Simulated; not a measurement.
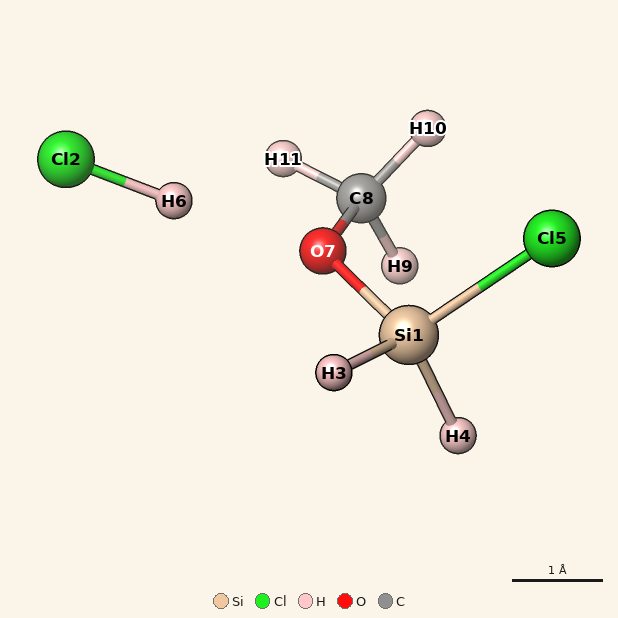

Orthographic view. Distant atoms are faded towards the background colour. The geometry was computed by an optimisation with PBE0-D4/def2-TZVP.

Write the connection table.

Si1: H3, H4, Cl5, O7
Cl2: H6
H3: Si1
H4: Si1
Cl5: Si1
H6: Cl2
O7: Si1, C8
C8: O7, H9, H10, H11
H9: C8
H10: C8
H11: C8

The PBE0-D4/def2-TZVP run behind this (11 atoms in its input) needed 63 s (wall time) on 8 threads of Arm Neoverse V2. The host was shared with other jobs. The program was a development build.
